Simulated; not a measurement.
# Where H sits on Ta(100)

H atoms on one face of a Ta(100) slab of five planes, one for every four atoms of the outermost plane. The atoms were relaxed with RPBE. Deeper planes are drawn paler.

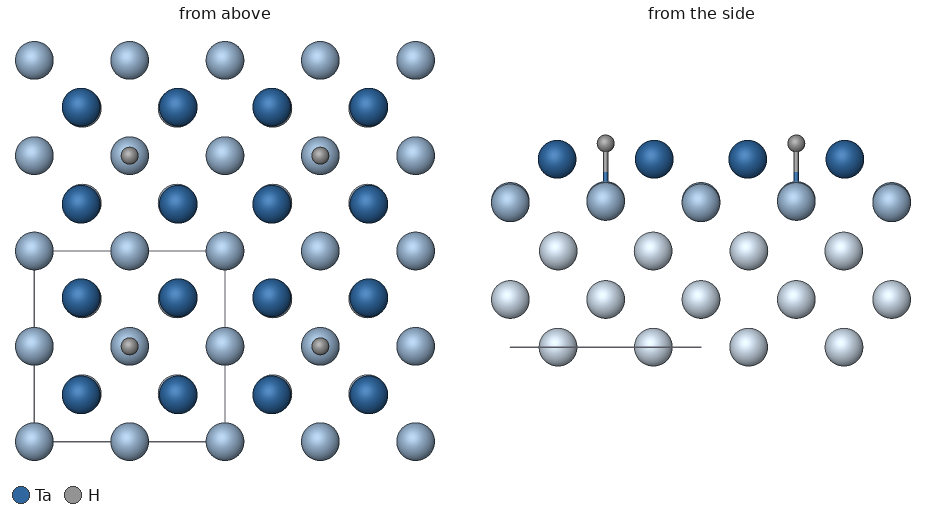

Each H sits on top of one atom, 0.55 Å above the outermost plane of Ta, with H–Ta distances of 1.98 Å. Whether another site would be lower in energy isn't told by this run.

Run time: 2.6 min on 4 threads of Arm Neoverse V2, shared host (relaxation of atoms and DOS, RPBE, Ta20H, 21 atoms, k-mesh 5×5×1, cutoff 420 eV).
